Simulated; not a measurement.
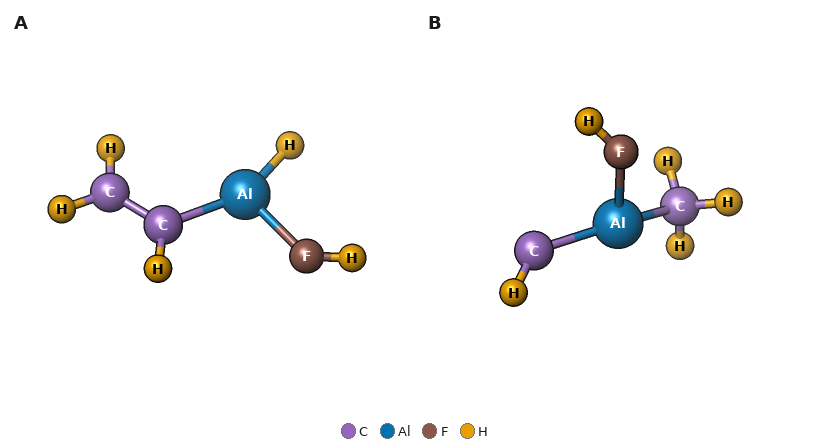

2 stationary structures of one formula. Charge +1, singlet. Geometries: PBE-D4/def2-SVP. Electronic energies: PBE-D4/def2-SVP, without zero-point energy. No frequency run is at hand to confirm each as a minimum. Each is one conformer, not always the lowest.

> Which is lowest in energy, and by how much?

A is lowest; B lies 81.0 kcal/mol above it.

Timing: of two timed runs behind this (inputs of 9 atoms), the shorter took 25 s of wall time and the longer 71 s, on 2 threads of Arm Neoverse V2. The hosts were shared, and the program was a development build.
